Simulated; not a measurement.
**Geometry relaxation of BH4Br**

BH4Br, computed with RKS revPBE/def2-TZVP.

It belongs to a series of runs on one base structure; here: end point A relaxed. Figures and captions count atoms from 1; the log counts them from 0 in places.

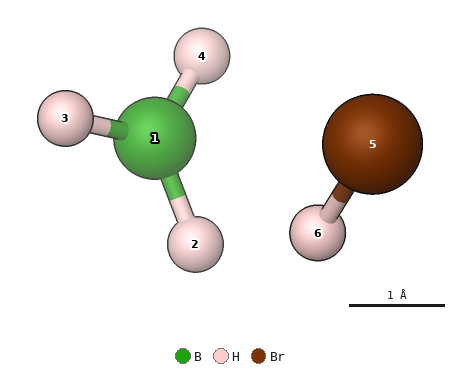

*The input geometry (ball-and-stick view, seen at a tilt; atoms are numbered from 1 in the order of the input).*

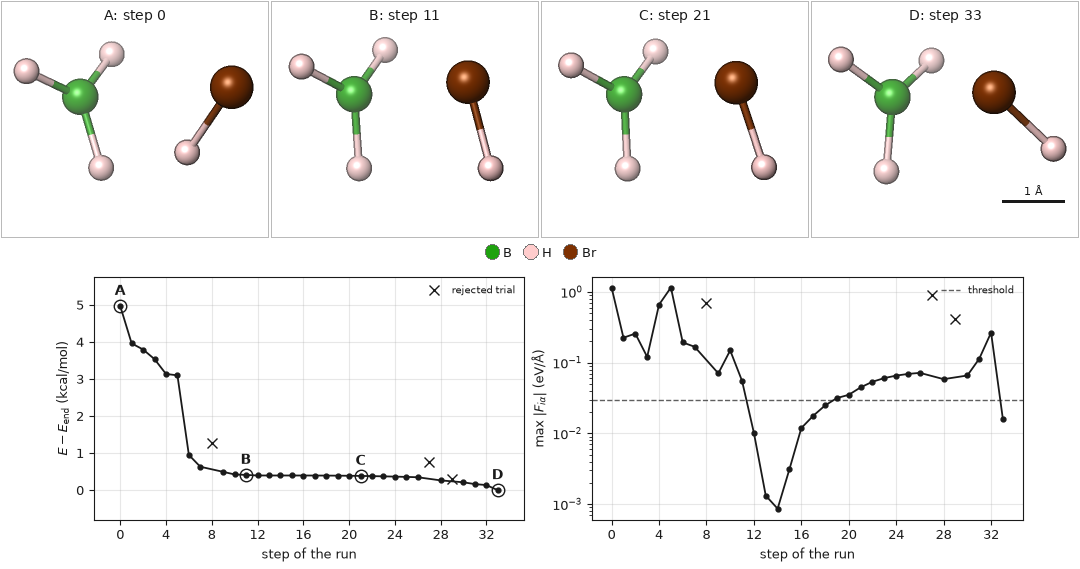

*Frames of the relaxation (ball-and-stick view, seen at a tilt) above the curves, on which the letters mark them (the first geometry is step 0 here and step 1 in the log).*

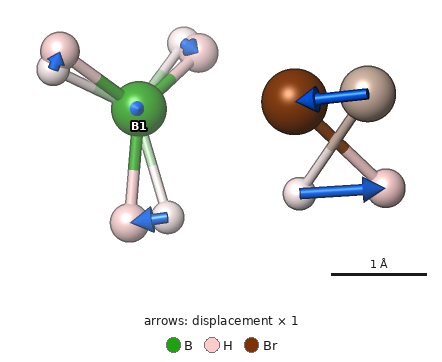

*Start (faint) and end (solid) with the displacements as blue arrows, at true length (ball-and-stick view, seen at a tilt). The two geometries are laid on each other by the best rigid fit.*

The largest move after the best rigid fit is that of H6, 0.91 Å. By element the largest moves are H 0.91 Å, Br 0.81 Å, B 0.13 Å. Among the contacts that change: Br5–H6 1.507 → 1.438 Å, B1–H3 1.199 → 1.207 Å, B1–H2 1.199 → 1.205 Å. Among the angles that change: H3–B1–H4 121.9° → 118.6°. Over 33 geometry steps the energy falls by 4.97 kcal/mol. The largest force component goes from 1.2 to 0.016 eV/Å. The line search rejected the trial steps at points 8, 27, 29 (counted from 0) and went back. (Atoms are counted from 1 in the order of the input.)

The input and output of the run follow.

## Input file
```yaml
crystal:
  periodic: [false, false, false]
  atoms:
    - { symbol: B, position_ang: [-0.002884, 0.254329, -0.009617] }
    - { symbol: H, position_ang: [0.003164, 0.416413, 1.17815] }
    - { symbol: H, position_ang: [1.040062, 0.2469, -0.600207] }
    - { symbol: H, position_ang: [-1.053212, 0.151448, -0.577489] }
    - { symbol: Br, position_ang: [0.098378, -2.777581, 1.122791] }
    - { symbol: H, position_ang: [0.050492, -1.376809, 1.675573] }
basis:
  gaussian: { orbitals: def2-TZVP }
hamiltonian:
  xc: revpbe
relax:
  f_tol: 0.03
  max_steps: 50
```

Launch command:
```bash
dft run input.yaml --threads 2 --pin off --max-ram 3072MiB --backend cpu --events-out ev --progress --plain --runs-dir out
```

## Log
```
The last accepted step is kept in [file] (removed where the run ends without a failure and the disk answers)
Engine: dft, x86_64-unknown-linux-gnu
Functional definition: revPBE
  parameter kappa = 1.245
  parameter beta = 0.06672455060314922
  exchange = pbe_x(kappa = kappa, mu = beta*pi^2/3)
  correlation = pbe_c(beta = beta)
721 factors; their error is unknown
mean field evaluation 1: about -70778.0098 eV, gradient 2.7e1 eV
mean field evaluation 2: about -70777.1779 eV, gradient 3.1e1 eV
mean field evaluation 4: about -70780.5949 eV, gradient 2.8e0 eV
mean field evaluation 8: about -70780.6165 eV, gradient 1.7e-2 eV
mean field evaluation 16: about -70780.5854 eV, gradient 2.1e-5 eV
mean field -70780.58541563 eV, -2601.1385372204 hartree, gradient 2.1e-5 eV, S^2 0.000000; 0 other end points of the search recorded, 0 dependent functions left out
the calculation of the forces begins
reference -70780.58546336 eV, -2601.1385389745 hartree; 22, 22 occupied and 81, 81 virtual orbitals, 721 factors
relax step   1: F+E_penalty+E_count = -70780.58541563 eV  Δ(F+E_penalty+E_count) = +0.000e0 eV  max|allowed force component| = 1.152e0 eV/Å  Δτ_max = 0.0000 Å  (26 SCF iters, accepted)
these checks for a lower state are left out or cut short: starts, cluster_reference, orbital_swaps, neighbouring_geometries, increment
721 factors; their error is unknown
mean field -70780.62918370 eV, -2601.1401456673 hartree, gradient 1.5e-5 eV, S^2 0.000000; 0 other end points of the search recorded, 0 dependent functions left out
[... from here on the field's lines of each further geometry are left out, up to the last ...]
relax step   2: F+E_penalty+E_count = -70780.62918370 eV  Δ(F+E_penalty+E_count) = -4.377e-2 eV  max|allowed force component| = 2.254e-1 eV/Å  Δτ_max = 0.0580 Å  (29 SCF iters, accepted)
relax step   3: F+E_penalty+E_count = -70780.63634034 eV  Δ(F+E_penalty+E_count) = -7.157e-3 eV  max|allowed force component| = 2.579e-1 eV/Å  Δτ_max = 0.1060 Å  (28 SCF iters, accepted)
relax step   4: F+E_penalty+E_count = -70780.64761041 eV  Δ(F+E_penalty+E_count) = -1.127e-2 eV  max|allowed force component| = 1.209e-1 eV/Å  Δτ_max = 0.0699 Å  (27 SCF iters, accepted)
relax step   5: F+E_penalty+E_count = -70780.66490887 eV  Δ(F+E_penalty+E_count) = -1.730e-2 eV  max|allowed force component| = 6.609e-1 eV/Å  Δτ_max = 0.1963 Å  (34 SCF iters, accepted)
relax step   6: F+E_penalty+E_count = -70780.66655907 eV  Δ(F+E_penalty+E_count) = -1.650e-3 eV  max|allowed force component| = 1.153e0 eV/Å  Δτ_max = 0.1957 Å  (33 SCF iters, accepted)
relax step   7: F+E_penalty+E_count = -70780.75967578 eV  Δ(F+E_penalty+E_count) = -9.312e-2 eV  max|allowed force component| = 1.935e-1 eV/Å  Δτ_max = 0.2000 Å  (26 SCF iters, accepted)
relax step   8: F+E_penalty+E_count = -70780.77348019 eV  Δ(F+E_penalty+E_count) = -1.380e-2 eV  max|allowed force component| = 1.679e-1 eV/Å  Δτ_max = 0.0651 Å  (28 SCF iters, accepted)
relax step   9: F+E_penalty+E_count = -70780.74590163 eV  Δ(F+E_penalty+E_count) = +2.758e-2 eV  max|allowed force component| = 7.012e-1 eV/Å  Δτ_max = 0.1944 Å  (33 SCF iters, rejected (line search))
relax step  10: F+E_penalty+E_count = -70780.77944994 eV  Δ(F+E_penalty+E_count) = -5.970e-3 eV  max|allowed force component| = 7.073e-2 eV/Å  Δτ_max = 0.0522 Å  (29 SCF iters, accepted)
relax step  11: F+E_penalty+E_count = -70780.78249657 eV  Δ(F+E_penalty+E_count) = -3.047e-3 eV  max|allowed force component| = 1.492e-1 eV/Å  Δτ_max = 0.0977 Å  (28 SCF iters, accepted)
relax step  12: F+E_penalty+E_count = -70780.78304988 eV  Δ(F+E_penalty+E_count) = -5.533e-4 eV  max|allowed force component| = 5.543e-2 eV/Å  Δτ_max = 0.0222 Å  (30 SCF iters, accepted)
relax step  13: F+E_penalty+E_count = -70780.78369980 eV  Δ(F+E_penalty+E_count) = -6.499e-4 eV  max|allowed force component| = 1.019e-2 eV/Å  Δτ_max = 0.0167 Å  (29 SCF iters, accepted)
relax step  14: F+E_penalty+E_count = -70780.78371121 eV  Δ(F+E_penalty+E_count) = -1.141e-5 eV  max|allowed force component| = 1.323e-3 eV/Å  Δτ_max = 0.0029 Å  (21 SCF iters, accepted)
relax step  15: F+E_penalty+E_count = -70780.78371246 eV  Δ(F+E_penalty+E_count) = -1.251e-6 eV  max|allowed force component| = 8.662e-4 eV/Å  Δτ_max = 0.0007 Å  (20 SCF iters, accepted)
relax step  16: F+E_penalty+E_count = -70780.78371677 eV  Δ(F+E_penalty+E_count) = -4.311e-6 eV  max|allowed force component| = 3.137e-3 eV/Å  Δτ_max = 0.0028 Å  (22 SCF iters, accepted)
relax step  17: F+E_penalty+E_count = -70780.78373321 eV  Δ(F+E_penalty+E_count) = -1.643e-5 eV  max|allowed force component| = 1.193e-2 eV/Å  Δτ_max = 0.0100 Å  (29 SCF iters, accepted)
relax step  18: F+E_penalty+E_count = -70780.78376030 eV  Δ(F+E_penalty+E_count) = -2.709e-5 eV  max|allowed force component| = 1.776e-2 eV/Å  Δτ_max = 0.0091 Å  (29 SCF iters, accepted)
relax step  19: F+E_penalty+E_count = -70780.78381239 eV  Δ(F+E_penalty+E_count) = -5.209e-5 eV  max|allowed force component| = 2.486e-2 eV/Å  Δτ_max = 0.0121 Å  (29 SCF iters, accepted)
relax step  20: F+E_penalty+E_count = -70780.78390252 eV  Δ(F+E_penalty+E_count) = -9.013e-5 eV  max|allowed force component| = 3.165e-2 eV/Å  Δτ_max = 0.0142 Å  (29 SCF iters, accepted)
relax step  21: F+E_penalty+E_count = -70780.78403740 eV  Δ(F+E_penalty+E_count) = -1.349e-4 eV  max|allowed force component| = 3.518e-2 eV/Å  Δτ_max = 0.0138 Å  (29 SCF iters, accepted)
relax step  22: F+E_penalty+E_count = -70780.78421777 eV  Δ(F+E_penalty+E_count) = -1.804e-4 eV  max|allowed force component| = 4.483e-2 eV/Å  Δτ_max = 0.0132 Å  (29 SCF iters, accepted)
relax step  23: F+E_penalty+E_count = -70780.78444228 eV  Δ(F+E_penalty+E_count) = -2.245e-4 eV  max|allowed force component| = 5.383e-2 eV/Å  Δτ_max = 0.0130 Å  (29 SCF iters, accepted)
relax step  24: F+E_penalty+E_count = -70780.78470973 eV  Δ(F+E_penalty+E_count) = -2.675e-4 eV  max|allowed force component| = 6.065e-2 eV/Å  Δτ_max = 0.0130 Å  (29 SCF iters, accepted)
relax step  25: F+E_penalty+E_count = -70780.78501936 eV  Δ(F+E_penalty+E_count) = -3.096e-4 eV  max|allowed force component| = 6.573e-2 eV/Å  Δτ_max = 0.0132 Å  (29 SCF iters, accepted)
relax step  26: F+E_penalty+E_count = -70780.78537052 eV  Δ(F+E_penalty+E_count) = -3.512e-4 eV  max|allowed force component| = 6.940e-2 eV/Å  Δτ_max = 0.0133 Å  (29 SCF iters, accepted)
relax step  27: F+E_penalty+E_count = -70780.78576224 eV  Δ(F+E_penalty+E_count) = -3.917e-4 eV  max|allowed force component| = 7.188e-2 eV/Å  Δτ_max = 0.0135 Å  (29 SCF iters, accepted)
relax step  28: F+E_penalty+E_count = -70780.76824866 eV  Δ(F+E_penalty+E_count) = +1.751e-2 eV  max|allowed force component| = 9.015e-1 eV/Å  Δτ_max = 0.1996 Å  (33 SCF iters, rejected (line search))
relax step  29: F+E_penalty+E_count = -70780.78942994 eV  Δ(F+E_penalty+E_count) = -3.668e-3 eV  max|allowed force component| = 5.854e-2 eV/Å  Δτ_max = 0.0998 Å  (27 SCF iters, accepted)
relax step  30: F+E_penalty+E_count = -70780.78832012 eV  Δ(F+E_penalty+E_count) = +1.110e-3 eV  max|allowed force component| = 4.127e-1 eV/Å  Δτ_max = 0.0994 Å  (27 SCF iters, rejected (line search))
relax step  31: F+E_penalty+E_count = -70780.79169915 eV  Δ(F+E_penalty+E_count) = -2.269e-3 eV  max|allowed force component| = 6.596e-2 eV/Å  Δτ_max = 0.0497 Å  (28 SCF iters, accepted)
relax step  32: F+E_penalty+E_count = -70780.79378993 eV  Δ(F+E_penalty+E_count) = -2.091e-3 eV  max|allowed force component| = 1.136e-1 eV/Å  Δτ_max = 0.0487 Å  (28 SCF iters, accepted)
relax step  33: F+E_penalty+E_count = -70780.79489426 eV  Δ(F+E_penalty+E_count) = -1.104e-3 eV  max|allowed force component| = 2.663e-1 eV/Å  Δτ_max = 0.0726 Å  (27 SCF iters, accepted)
the calculation of the forces begins
reference -70780.80100797 eV, -2601.1464600928 hartree; 22, 22 occupied and 81, 81 virtual orbitals, 721 factors
relax step  34: F+E_penalty+E_count = -70780.80096164 eV  Δ(F+E_penalty+E_count) = -6.067e-3 eV  max|allowed force component| = 1.582e-2 eV/Å  Δτ_max = 0.1091 Å  (27 SCF iters, accepted)
721 factors; their error is unknown
mean field evaluation 256: about -70780.8207 eV, gradient 1.8e0 eV
mean field -70780.80096164 eV, -2601.1464583904 hartree, gradient 3.1e-5 eV, S^2 0.000000; 1 other end points of the search recorded, 0 dependent functions left out
the calculation of the forces begins
reference -70780.80100797 eV, -2601.1464600928 hartree; 22, 22 occupied and 81, 81 virtual orbitals, 721 factors
Total energy: -70780.80100797 eV, -2601.1464600928 hartree
Atom 0 at     0.025885     0.145055     0.005334 Å, force    -0.004207     0.006918     0.007452 eV/Å
Atom 1 at     0.195004     0.768443     1.022432 Å, force     0.008252     0.010676    -0.005180 eV/Å
Atom 2 at     0.927887     0.100119    -0.795164 Å, force    -0.001418    -0.001150    -0.003641 eV/Å
Atom 3 at    -1.096138    -0.061884    -0.379212 Å, force    -0.005885     0.001690    -0.004888 eV/Å
Atom 4 at     0.481804    -2.042475     0.899798 Å, force     0.005114    -0.008357     0.015820 eV/Å
Atom 5 at    -0.398442    -1.994558     2.036012 Å, force    -0.001857    -0.009777    -0.009563 eV/Å
Dipole moment:    -0.035813    -0.429132     0.341795 e Å
```

## Trajectory as extended XYZ (Å, eV, eV/Å), 17 of the 34 frames kept, from step=1 to step=34
```
6
Properties=species:S:1:pos:R:3:forces:R:3 step=1 energy=-70780.58542
B    -0.0029    0.2543   -0.0096    0.0028  -0.1284  -0.2059
H     0.0032    0.4164    1.1782   -0.0023   0.1076   0.2450
H     1.0401    0.2469   -0.6002   -0.0047   0.0043  -0.0111
H    -1.0532    0.1514   -0.5775    0.0024   0.0111  -0.0130
Br    0.0984   -2.7776    1.1228   -0.0375   1.1524   0.4101
H     0.0505   -1.3768    1.6756    0.0393  -1.1470  -0.4251
6
Properties=species:S:1:pos:R:3:forces:R:3 step=3 energy=-70780.63634
B    -0.0032    0.2231    0.0143    0.0152  -0.2579   0.0724
H    -0.0011    0.4580    1.2045   -0.0062   0.1285  -0.1054
H     1.0426    0.1631   -0.5719   -0.0309   0.0773   0.0074
H    -1.0514    0.0815   -0.5526    0.0194   0.0833   0.0030
Br    0.0973   -2.6465    1.0251    0.0063  -0.1446  -0.1276
H     0.0518   -1.3644    1.6699   -0.0037   0.1135   0.1501
6
Properties=species:S:1:pos:R:3:forces:R:3 step=5 energy=-70780.66491
B    -0.0036    0.2080   -0.0056    0.0065   0.0277   0.2078
H    -0.0067    0.5553    1.1616    0.0016  -0.0607  -0.2174
H     1.0414    0.1472   -0.5931   -0.0143  -0.0086  -0.0040
H    -1.0507    0.0775   -0.5772    0.0086  -0.0103  -0.0088
Br    0.0980   -2.5772    0.9028   -0.0254   0.6609   0.4698
H     0.0577   -1.4961    1.9006    0.0230  -0.6088  -0.4474
6
Properties=species:S:1:pos:R:3:forces:R:3 step=7 energy=-70780.75968
B    -0.0033    0.1974   -0.0354    0.0153  -0.1435   0.1218
H    -0.0075    0.6022    1.1029   -0.0072   0.0464  -0.1128
H     1.0278    0.1431   -0.6455    0.0927   0.0178   0.0028
H    -1.0364    0.0705   -0.6305   -0.1001   0.0165   0.0047
Br    0.0862   -2.3195    0.8303   -0.0050   0.1935   0.1375
H     0.0692   -1.7789    2.1675    0.0042  -0.1307  -0.1539
6
Properties=species:S:1:pos:R:3:forces:R:3 step=9 energy=-70780.74590 accepted=F
B    -0.0016    0.1591   -0.0358    0.0036   0.0027   0.0609
H    -0.0089    0.6759    1.0497   -0.0100   0.1842  -0.0198
H     1.0283    0.1150   -0.6582    0.0461  -0.0033   0.0411
H    -1.0361    0.0426   -0.6405   -0.0502   0.0040   0.0398
Br    0.0804   -2.0754    0.8031    0.0130  -0.2985   0.5792
H     0.0739   -2.0025    2.2709   -0.0026   0.1108  -0.7012
6
Properties=species:S:1:pos:R:3:forces:R:3 step=11 energy=-70780.78250
B    -0.0015    0.1505   -0.0223   -0.0037   0.0994   0.0068
H    -0.0104    0.6808    1.0622    0.0023  -0.0478  -0.0157
H     1.0340    0.1138   -0.6362   -0.0008  -0.0365   0.0120
H    -1.0419    0.0452   -0.6198    0.0035  -0.0377   0.0125
Br    0.0846   -2.1756    0.7947   -0.0017   0.0411   0.1335
H     0.0713   -1.9000    2.2106    0.0004  -0.0185  -0.1492
6
Properties=species:S:1:pos:R:3:forces:R:3 step=13 energy=-70780.78370
B    -0.0016    0.1566   -0.0228    0.0002  -0.0004  -0.0048
H    -0.0091    0.6724    1.0666    0.0006   0.0010   0.0034
H     1.0343    0.1106   -0.6349   -0.0029  -0.0021   0.0025
H    -1.0426    0.0410   -0.6166    0.0024  -0.0023   0.0025
Br    0.0864   -2.1779    0.7954    0.0007   0.0003  -0.0102
H     0.0687   -1.8881    2.2015   -0.0010   0.0035   0.0065
6
Properties=species:S:1:pos:R:3:forces:R:3 step=15 energy=-70780.78371
B    -0.0015    0.1555   -0.0221   -0.0003  -0.0003  -0.0001
H    -0.0087    0.6714    1.0675    0.0005   0.0000   0.0000
H     1.0340    0.1099   -0.6344    0.0000   0.0003  -0.0004
H    -1.0426    0.0401   -0.6156   -0.0001   0.0000   0.0003
Br    0.0871   -2.1769    0.7939    0.0007   0.0001   0.0006
H     0.0678   -1.8853    2.1999   -0.0009  -0.0002  -0.0005
6
Properties=species:S:1:pos:R:3:forces:R:3 step=17 energy=-70780.78373
B    -0.0010    0.1528   -0.0211   -0.0010   0.0119   0.0080
H    -0.0035    0.6697    1.0683    0.0008  -0.0027  -0.0041
H     1.0315    0.1106   -0.6383    0.0061  -0.0016  -0.0044
H    -1.0443    0.0386   -0.6104   -0.0053  -0.0033  -0.0012
Br    0.0979   -2.1744    0.7928    0.0016  -0.0040  -0.0038
H     0.0554   -1.8826    2.1980   -0.0022  -0.0003   0.0054
6
Properties=species:S:1:pos:R:3:forces:R:3 step=20 energy=-70780.78390
B     0.0005    0.1484   -0.0195   -0.0012   0.0317   0.0188
H     0.0111    0.6672    1.0695    0.0019  -0.0068  -0.0113
H     1.0248    0.1130   -0.6502    0.0125  -0.0044  -0.0098
H    -1.0494    0.0343   -0.5962   -0.0116  -0.0092  -0.0018
Br    0.1285   -2.1691    0.7913    0.0024  -0.0036   0.0189
H     0.0204   -1.8791    2.1943   -0.0040  -0.0076  -0.0148
6
Properties=species:S:1:pos:R:3:forces:R:3 step=22 energy=-70780.78422
B     0.0016    0.1471   -0.0188   -0.0008   0.0361   0.0209
H     0.0224    0.6673    1.0695    0.0030  -0.0069  -0.0139
H     1.0198    0.1149   -0.6598    0.0123  -0.0047  -0.0111
H    -1.0534    0.0307   -0.5854   -0.0121  -0.0111  -0.0007
Br    0.1520   -2.1658    0.7918    0.0006   0.0009   0.0448
H    -0.0064   -1.8795    2.1919   -0.0029  -0.0143  -0.0402
6
Properties=species:S:1:pos:R:3:forces:R:3 step=24 energy=-70780.78471
B     0.0028    0.1470   -0.0183   -0.0008   0.0344   0.0208
H     0.0331    0.6690    1.0688    0.0042  -0.0058  -0.0145
H     1.0151    0.1165   -0.6691    0.0108  -0.0039  -0.0115
H    -1.0572    0.0270   -0.5750   -0.0113  -0.0115   0.0007
Br    0.1744   -2.1628    0.7936   -0.0016   0.0049   0.0607
H    -0.0322   -1.8819    2.1892   -0.0013  -0.0182  -0.0562
6
Properties=species:S:1:pos:R:3:forces:R:3 step=26 energy=-70780.78537
B     0.0040    0.1473   -0.0179   -0.0009   0.0307   0.0203
H     0.0440    0.6716    1.0678    0.0053  -0.0041  -0.0146
H     1.0101    0.1179   -0.6784    0.0091  -0.0029  -0.0117
H    -1.0609    0.0230   -0.5642   -0.0100  -0.0115   0.0021
Br    0.1970   -2.1594    0.7963   -0.0040   0.0081   0.0694
H    -0.0582   -1.8856    2.1858    0.0004  -0.0203  -0.0656
6
Properties=species:S:1:pos:R:3:forces:R:3 step=28 energy=-70780.76825 accepted=F
B     0.0147    0.1545   -0.0145   -0.0050  -0.0165  -0.0127
H     0.1308    0.7062    1.0534   -0.0024  -0.0118  -0.0566
H     0.9712    0.1283   -0.7532   -0.0627   0.0006   0.0313
H    -1.0883   -0.0156   -0.4761    0.0825   0.0079   0.0419
Br    0.3714   -2.1271    0.8262   -0.4293   0.1752   0.8976
H    -0.2639   -1.9315    2.1535    0.4168  -0.1555  -0.9015
6
Properties=species:S:1:pos:R:3:forces:R:3 step=30 energy=-70780.78832 accepted=F
B     0.0110    0.1526   -0.0157    0.0267   0.0121   0.0093
H     0.1284    0.7012    1.0517   -0.0013   0.0196  -0.0295
H     0.9678    0.1212   -0.7510   -0.0269  -0.0055   0.0134
H    -1.0891   -0.0010   -0.4833    0.0267  -0.0389   0.0355
Br    0.3756   -2.1181    0.8436   -0.2074   0.0775   0.3840
H    -0.2577   -1.9411    2.1438    0.1822  -0.0648  -0.4127
6
Properties=species:S:1:pos:R:3:forces:R:3 step=32 energy=-70780.79379
B     0.0141    0.1515   -0.0117    0.0002  -0.0033   0.0176
H     0.1285    0.7132    1.0489    0.0059   0.0117  -0.0164
H     0.9684    0.1195   -0.7485   -0.0086  -0.0033  -0.0020
H    -1.0851   -0.0165   -0.4734    0.0057  -0.0051   0.0109
Br    0.3648   -2.1108    0.8414   -0.0372   0.0190   0.1035
H    -0.2547   -1.9421    2.1326    0.0340  -0.0191  -0.1136
6
Properties=species:S:1:pos:R:3:forces:R:3 step=34 energy=-70780.80096
B     0.0259    0.1451    0.0053   -0.0042   0.0069   0.0075
H     0.1950    0.7684    1.0224    0.0083   0.0107  -0.0052
H     0.9279    0.1001   -0.7952   -0.0014  -0.0011  -0.0036
H    -1.0961   -0.0619   -0.3792   -0.0059   0.0017  -0.0049
Br    0.4818   -2.0425    0.8998    0.0051  -0.0084   0.0158
H    -0.3984   -1.9946    2.0360   -0.0019  -0.0098  -0.0096
```

## Key numbers

- outcome: converged
- total energy: −70780.8010 eV
- mean-field energy: −70780.8010 eV
- largest force (length of the vector) at the end: 0.019 eV/Å
- hardware: 2 threads of Intel Xeon @ 2.50GHz (Skylake/Cascade Lake), 32 GiB of memory available, shared host
- wall time: 70 s (CPU time 2.2 min)
- peak memory: 0.17 GiB
